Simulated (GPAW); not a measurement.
# CH$_{7}$NSi: property calculation

The run: property calculation of CH$_{7}$NSi, SMILES C[SiH2]N. Method and program: optB88-vdW/dzp, RKS, scalar-relativistic datasets (GPAW 26.7.0).

The geometry comes from this level: PBE0-D4/def2-TZVP. Figures and captions count atoms from 1; the log counts them from 0 in places.

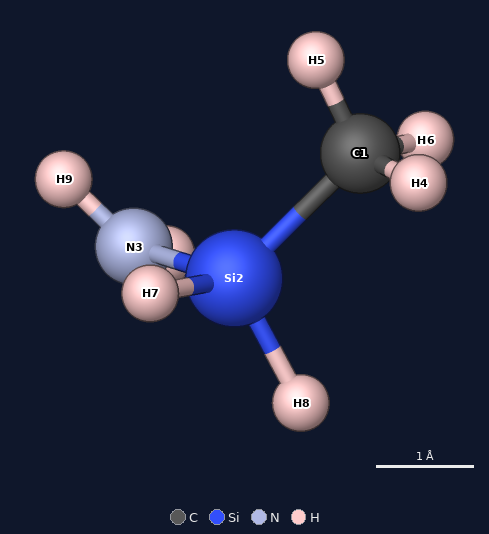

The structure as given in the input (ball-and-stick view, seen at a tilt; atoms are numbered from 1 in the order of the input). Bond lengths as drawn: C–H 1.09 Å, C–Si 1.87 Å, H–N 1.01 Å, H–Si 1.49 Å and N–Si 1.72 Å.

**Key numbers**

```json
{"quantity": "outcome", "value": "converged"}
{"quantity": "energy relative to the program's reference atoms", "value": "−62.9166 eV"}
{"quantity": "basis functions", "value": "74"}
{"quantity": "largest force", "value": "0.993 eV/Å"}
{"quantity": "HOMO", "value": "−5.74 eV"}
{"quantity": "LUMO", "value": "0.66 eV"}
{"quantity": "dipole moment", "value": "1.41 D"}
{"quantity": "hardware", "value": "1 thread of AMD EPYC (Zen 3), 192 GiB of memory available, shared host"}
{"quantity": "wall time", "value": "32 s"}
{"quantity": "peak memory", "value": "0.93 GiB"}
```

**Input (mol.py)**
```python
import numpy as np
from ase.io import read
from ase.units import Debye
from gpaw import GPAW

# Atomic positions
system = read('mol.xyz')
system.center(vacuum=4.5)

# GPAW settings
calc = GPAW(mode='lcao',
            basis='dzp',
            h=0.2,
            xc={'name': 'optB88-vdW', 'backend': 'libvdwxc'},
            maxiter=120,
            poissonsolver={'name': 'MomentCorrectionPoissonSolver', 'poissonsolver': 'fast', 'moment_corrections': 9},
            legacy_gpaw=True,
            txt='-')
system.calc = calc

energy = system.get_potential_energy()
print(f'Energy: {energy:.5f} eV')
forces = system.get_forces()
print('Forces (eV/Ang)')
for symbol, f in zip(system.symbols, forces):
    print(f'{symbol:2} {f[0]:9.4f} {f[1]:9.4f} {f[2]:9.4f}')
dipole = system.get_dipole_moment() / Debye
print(f'Dipole                  {np.linalg.norm(dipole):.3f} D')
homo, lumo = calc.get_homo_lumo()
print(f'HOMO: {homo:.3f} eV')
print(f'LUMO                    {lumo:.3f} eV')
print(f'Gap = {lumo - homo:.3f} eV')
```

**File mol.xyz**
```
10

C     -1.164000     0.523700    -0.550500
Si     0.201300    -0.665200    -0.076700
N      1.478100    -0.020900     0.879700
H     -1.921800     0.016300    -1.155000
H     -0.773200     1.361000    -1.134500
H     -1.657900     0.930900     0.335700
H      0.818500    -1.192400    -1.324900
H     -0.399200    -1.784200     0.700500
H      2.165200     0.593000     0.474400
H      1.336200     0.186700     1.854400
```

Command:
```bash
python mol.py
```

**The program's output**
```
___ ___ ___ _ _ _
 |   |   |_  | | | |
 | | | | | . | | | |
 |__ |  _|___|_____|  26.7.0
 |___|_|

units:  Angstrom and eV
cores:  1
OpenMP: False

Versions:
  Python: 3.12.14
  ASE:    3.29.0
  Numpy:  2.5.5
  Scipy:  1.18.1
  Libxc:  7.0.0

        _gpaw.cpython-312-x86_64-linux-gnu.so

Input parameters:
  basis: dzp
  h: 0.2
  maxiter: 120
  mode: lcao
  poissonsolver: {moment_corrections: 9,
                  name: MomentCorrectionPoissonSolver,
                  poissonsolver: fast}
  xc: {backend: libvdwxc,
       name: optB88-vdW}

System changes: positions, numbers, cell, pbc, initial_charges, initial_magmoms

Initialize ...

species:
  C:
    name:    Carbon
    Z:       6.0
    valence: 4
    core:    2
    charge:  0.0  # [|e|]
    file:    C.PBE.gz
    compensation charges:
      type: gauss
      rc: 0.20  # [Å]
      lmax: 2
    cutoffs:
      filter: 1.14  # [Å]
      core: 1.14  # [Å]
    projectors
    | kind |    occ | energy [eV] | rcut [Å] |
    |------|--------|-------------|----------|
    |   2s |  2.000 |     -13.751 |    0.635 |
    |   2p |  2.000 |      -5.284 |    0.635 |
    |    s |        |      13.461 |    0.635 |
    |    p |        |      21.927 |    0.635 |
    |    d |        |       0.000 |    0.635 |

    LCAO basis set for C:
      Name: dzp
      File: C.dzp.basis.gz
      Number of radial functions: 5
      Number of spherical harmonics: 13
        l=0, rc=5.5469 Bohr: 2s-sz confined orbital
        l=1, rc=6.6719 Bohr: 2p-sz confined orbital
        l=0, rc=3.0312 Bohr: 2s-dz split-valence wave
        l=1, rc=3.7500 Bohr: 2p-dz split-valence wave
        l=2, rc=6.6719 Bohr: d-type Gaussian polarization
      Number of RI-basis functions 0

  Si:
    name:    Silicon
    Z:       14.0
    valence: 4
    core:    10
    charge:  0.0  # [|e|]
    file:    Si.PBE.gz
    compensation charges:
      type: gauss
      rc: 0.33  # [Å]
      lmax: 2
    cutoffs:
      filter: 1.86  # [Å]
      core: 2.06  # [Å]
    projectors
    | kind |    occ | energy [eV] | rcut [Å] |
    |------|--------|-------------|----------|
    |   3s |  2.000 |     -10.812 |    1.058 |
    |   3p |  2.000 |      -4.081 |    1.058 |
    |    s |        |      16.399 |    1.058 |
    |    p |        |      23.130 |    1.058 |
    |    d |        |       0.000 |    1.058 |

    LCAO basis set for Si:
      Name: dzp
      File: Si.dzp.basis.gz
      Number of radial functions: 5
      Number of spherical harmonics: 13
        l=0, rc=6.8594 Bohr: 3s-sz confined orbital
        l=1, rc=9.0625 Bohr: 3p-sz confined orbital
        l=0, rc=3.8906 Bohr: 3s-dz split-valence wave
        l=1, rc=5.2344 Bohr: 3p-dz split-valence wave
        l=2, rc=9.0625 Bohr: d-type Gaussian polarization
      Number of RI-basis functions 0

  N:
    name:    Nitrogen
    Z:       7.0
    valence: 5
    core:    2
    charge:  0.0  # [|e|]
    file:    N.PBE.gz
    compensation charges:
      type: gauss
      rc: 0.18  # [Å]
      lmax: 2
    cutoffs:
      filter: 1.11  # [Å]
      core: 0.96  # [Å]
    projectors
    | kind |    occ | energy [eV] | rcut [Å] |
    |------|--------|-------------|----------|
    |   2s |  2.000 |     -18.583 |    0.603 |
    |   2p |  3.000 |      -7.089 |    0.529 |
    |    s |        |       8.629 |    0.603 |
    |    p |        |      20.123 |    0.529 |
    |    d |        |       0.000 |    0.577 |

    LCAO basis set for N:
      Name: dzp
      File: N.dzp.basis.gz
      Number of radial functions: 5
      Number of spherical harmonics: 13
        l=0, rc=4.8594 Bohr: 2s-sz confined orbital
        l=1, rc=6.0625 Bohr: 2p-sz confined orbital
        l=0, rc=2.6094 Bohr: 2s-dz split-valence wave
        l=1, rc=3.2656 Bohr: 2p-dz split-valence wave
        l=2, rc=6.0625 Bohr: d-type Gaussian polarization
      Number of RI-basis functions 0

  H:
    name:    Hydrogen
    Z:       1.0
    valence: 1
    core:    0
    charge:  0.0  # [|e|]
    file:    H.PBE.gz
    compensation charges:
      type: gauss
      rc: 0.15  # [Å]
      lmax: 2
    cutoffs:
      filter: 0.85  # [Å]
      core: 0.53  # [Å]
    projectors
    | kind |    occ | energy [eV] | rcut [Å] |
    |------|--------|-------------|----------|
    |   1s |  1.000 |      -6.494 |    0.476 |
    |    s |        |      20.717 |    0.476 |
    |    p |        |       0.000 |    0.476 |

    LCAO basis set for H:
      Name: dzp
      File: H.dzp.basis.gz
      Number of radial functions: 3
      Number of spherical harmonics: 5
        l=0, rc=6.4219 Bohr: 1s-sz confined orbital
        l=0, rc=3.6094 Bohr: 1s-dz split-valence wave
        l=1, rc=6.4219 Bohr: p-type Gaussian polarization
      Number of RI-basis functions 0

Reference energy: -10483.125006  # eV

Spin-paired calculation

Convergence criteria:
 Maximum [total energy] change in last 3 cyles: 0.0005 eV / valence electron
 Maximum integral of absolute [dens]ity change: 0.0001 electrons / valence electron
 Maximum integral of absolute [eigenst]ate change: 4e-08 eV^2 / valence electron
 Maximum number of scf [iter]ations: 120
 (Square brackets indicate name in SCF output, whereas a 'c' in
 the SCF output indicates the quantity has converged.)

Symmetries present (total): 1

  ( 1  0  0)
  ( 0  1  0)
  ( 0  0  1)

1 k-point (Gamma)
1 k-point in the irreducible part of the Brillouin zone
       k-points in crystal coordinates                weights
   0:     0.00000000    0.00000000    0.00000000          1/1

Wave functions: LCAO
  Diagonalizer: Serial LAPACK
  Atomic Correction: dense with blas
  Data-type: float

Occupation numbers: # Zero width

Eigensolver
   LCAO using direct dense diagonalizer

Densities:
  Coarse grid: 64*60*60 grid
  Fine grid: 128*120*120 grid
  Total Charge: 0.000000

Density mixing:
  Method: separate
  Backend: msr1
  Linear mixing parameter: 0.05
  old densities: 10
  Width of damping distribution: 1.1
  Damping of long wavelength oscillations: 1  # (no daming)

Hamiltonian:
  XC and Coulomb potentials evaluated on a 128*120*120 grid
  Using the optB88 Exchange-Correlation functional
  Interpolation: tri-quintic (5. degree polynomial)
  Poisson solver: FastPoissonSolver using
    Stencil: 6*3+1=19 point O(h^6) finite-difference Laplacian
    FFT axes: []
    FST axes: [np.int64(1), np.int64(2), np.int64(0)]

    1 moment corrections:
      [center] range(0, 9)

XC parameters: optB88 with libvdwxc
  Mode: serial
  Semilocal: GGA_X_OPTB88_VDW+LDA_C_PW with 2 nearest neighbor stencil
  Corresponding non-local functional: vdW-DF
  Local blocksize: 128 x 120 x 120
  PAW datasets: PBE

Memory estimate:
  Process memory now: 312.13 MiB
  Calculator: 137.52 MiB
    Density: 83.31 MiB
      Arrays: 44.51 MiB
      Localized functions: 5.34 MiB
      Mixer: 33.46 MiB
    Hamiltonian: 43.25 MiB
      Arrays: 29.12 MiB
      XC: 0.00 MiB
      Poisson: 13.72 MiB
      vbar: 0.41 MiB
    Wavefunctions: 10.96 MiB
      C [qnM]: 0.01 MiB
      S, T [2 x qmm]: 0.08 MiB
      P [aqMi]: 0.01 MiB
      BasisFunctions: 10.86 MiB
      Eigensolver: 0.00 MiB

Total number of cores used: 1

Number of atoms: 10
Number of atomic orbitals: 74
Number of bands in calculation: 16
Number of valence electrons: 20
Bands to converge: occupied

... initialized

Initializing position-dependent things.

Density initialized from atomic densities
        .-------------------------------.
       /|                               |
      / |                               |
     /  |                               |
    /   |                               |
   /    |                               |
  /     |                               |
 *      |                               |
 |      |                               |
 |      |               H               |
 |      |        H      N H             |
 |      |         H                     |
 |      |         CHSi                  |
 |      |       H                       |
 |      |             H                 |
 |      .-------------------------------.
 |     /                               /
 |    /                               /
 |   /                               /
 |  /                               /
 | /                               /
 |/                               /
 *-------------------------------*

Atomic positions and initial magnetic moments

Positions:
   0 C      5.257800    6.807900    5.274400    ( 0.0000,  0.0000,  0.0000)
   1 Si     6.623100    5.619000    5.748200    ( 0.0000,  0.0000,  0.0000)
   2 N      7.899900    6.263300    6.704600    ( 0.0000,  0.0000,  0.0000)
   3 H      4.500000    6.300500    4.669900    ( 0.0000,  0.0000,  0.0000)
   4 H      5.648600    7.645200    4.690400    ( 0.0000,  0.0000,  0.0000)
   5 H      4.763900    7.215100    6.160600    ( 0.0000,  0.0000,  0.0000)
   6 H      7.240300    5.091800    4.500000    ( 0.0000,  0.0000,  0.0000)
   7 H      6.022600    4.500000    6.525400    ( 0.0000,  0.0000,  0.0000)
   8 H      8.587000    6.877200    6.299300    ( 0.0000,  0.0000,  0.0000)
   9 H      7.758000    6.470900    7.679300    ( 0.0000,  0.0000,  0.0000)

Unit cell:
           periodic     x           y           z      points  spacing
  1. axis:    no    13.087000    0.000000    0.000000    64     0.2045
  2. axis:    no     0.000000   12.145200    0.000000    60     0.2024
  3. axis:    no     0.000000    0.000000   12.179300    60     0.2030

  Lengths:  13.087000  12.145200  12.179300
  Angles:   90.000000  90.000000  90.000000

Effective grid spacing dv^(1/3) = 0.2033

iter:   1 00:00:08   -66.861644        c
iter:   2 00:00:10   -66.037760        c -0.58
iter:   3 00:00:13   -62.996761        c -0.62
iter:   4 00:00:15   -62.920124        c -1.17
iter:   5 00:00:18   -62.917665        c -1.60
iter:   6 00:00:21   -62.916661c       c -2.36
iter:   7 00:00:23   -62.916653c       c -2.77
iter:   8 00:00:26   -62.916640c       c -3.34
iter:   9 00:00:28   -62.916640c       c -4.00
iter:  10 00:00:31   -62.916640c       c -4.43c

Converged after 10 iterations.

Dipole moment: (0.018759, 0.277750, 0.093036) |e|*Ang

Energy contributions relative to reference atoms: (reference = -10483.125006)

Kinetic:        +43.554995
Potential:      -46.345645
External:        +0.000000
XC:             -60.588130
Entropy (-ST):   +0.000000
Local:           +0.462141
SIC:             +0.000000
--------------------------
Free energy:    -62.916640
Extrapolated:   -62.916640

Non-local optB88 correlation energy: 4.588653
Semilocal GGA_X_OPTB88_VDW+LDA_C_PW energy: -225.758600
(Not including atomic contributions)
 Band  Eigenvalues  Occupancy
    0    -20.90908    2.00000
    1    -17.13345    2.00000
    2    -12.78749    2.00000
    3    -12.05011    2.00000
    4    -10.01614    2.00000
    5     -9.87915    2.00000
    6     -9.20471    2.00000
    7     -7.92413    2.00000
    8     -7.78818    2.00000
    9     -5.73871    2.00000
   10      0.65704    0.00000
   11      1.62040    0.00000
   12      2.07558    0.00000
   13      2.48869    0.00000
   14      2.98997    0.00000
   15      3.14669    0.00000

Fermi level: -2.54083

Gap: 6.396 eV
Transition (v -> c):
  (s=0, k=0, n=9, [0.00, 0.00, 0.00]) -> (s=0, k=0, n=10, [0.00, 0.00, 0.00])
No difference between direct/indirect transitions
Energy: -62.91664 eV

Forces in eV/Ang:
  0 C     0.34645   -0.28641    0.12160
  1 Si   -0.22232   -0.06705   -0.15419
  2 N    -0.21916   -0.77842   -0.13499
  3 H    -0.47311   -0.30858   -0.37892
  4 H     0.25559    0.51608   -0.36922
  5 H    -0.31744    0.25690    0.55476
  6 H     0.09543   -0.07778   -0.18462
  7 H    -0.08585   -0.16529    0.12380
  8 H     0.62648    0.62466   -0.42618
  9 H    -0.19169    0.23942    0.94465

Forces (eV/Ang)
C     0.3464   -0.2864    0.1216
Si   -0.2223   -0.0671   -0.1542
N    -0.2192   -0.7784   -0.1350
H    -0.4731   -0.3086   -0.3789
H     0.2556    0.5161   -0.3692
H    -0.3174    0.2569    0.5548
H     0.0954   -0.0778   -0.1846
H    -0.0859   -0.1653    0.1238
H     0.6265    0.6247   -0.4262
H    -0.1917    0.2394    0.9446
Dipole                  1.410 D
HOMO: -5.739 eV
LUMO                    0.657 eV
Gap = 6.396 eV
```

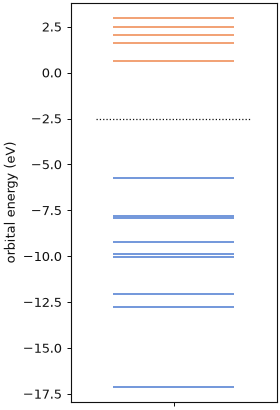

Orbital energies near the frontier; the dotted line parts filled from empty levels, and levels within 0.02 eV of each other stand side by side. Highest filled −5.74 eV, lowest empty 0.66 eV, 6.40 eV apart.
